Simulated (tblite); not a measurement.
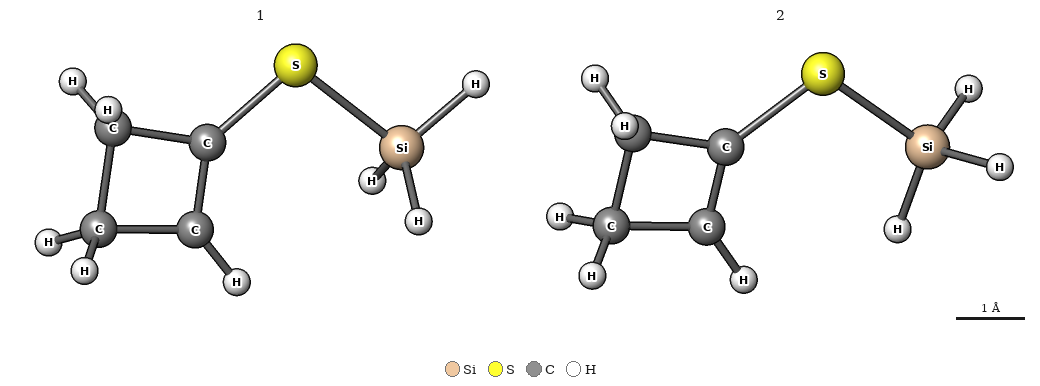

Two geometries of C4H8SSi, drawn at one scale. One is the start of a relaxation, the other its converged end. A ball-and-stick model, seen at a tilt.

Computed with GFN2-xTB geometry optimisation, gas phase in tblite 0.8.0. 

> Which of the two is the end point?

Structure 1 is the relaxed one. The largest move after the best rigid fit is that of an H atom, 1.23 Å. Largest moves by element: H 1.23 Å, S 0.33 Å, C 0.19 Å, Si 0.14 Å. Some distances before and after: C–S 1.810 → 1.745 Å, C–C 1.511 → 1.550 Å, C–H 1.121 → 1.089 Å, H–Si 1.486 → 1.457 Å. Among the angles between lasting bonds that change: H–Si–H 105.7° → 113.2°, C–C–H 107.5° → 114.7°, S–Si–H 108.8° → 102.1°. Groups turn about S–Si by about 55°. After 85 geometry steps the energy has fallen by 7.32 kcal/mol.
